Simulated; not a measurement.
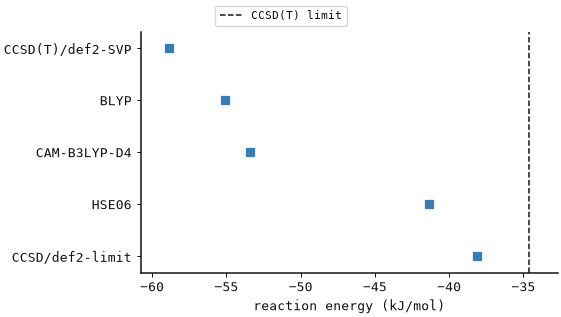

Electronic reaction energy of CH₃BBrN (BrB1CN1) + HF (F) → CH₃BFN (FB1CN1) + HBr (Br) (SMILES in brackets) at several levels (functionals in def2-TZVPP unless a basis is named), isolated molecules at PBE0-D4 triple-zeta geometries, minima by their frequencies, no zero-point or thermal terms. The line is frozen-core CCSD(T) at the basis limit (MP2 extrapolated from triple and quadruple zeta, plus CCSD(T) less MP2 in a smaller set). No dispersion term is added to BLYP and HSE06. The distance of CCSD(T)/def2-SVP to the limit includes basis error.

Question: Which level comes closest to the line (CCSD(T) limit), and which misses most?

Answer: Closest CCSD/def2-limit (−38.1 kJ/mol), against −34.6 kJ/mol; farthest CCSD(T)/def2-SVP (−58.8 kJ/mol).

Question: What range do the values span, the line included?

Answer: From −58.8 kJ/mol (CCSD(T)/def2-SVP) to −34.6 kJ/mol (CCSD(T) limit).

Known limits of this run: no scalar relativity up to krypton; outer-core shells are correlated without core-valence functions, which makes the correlated values less sure.
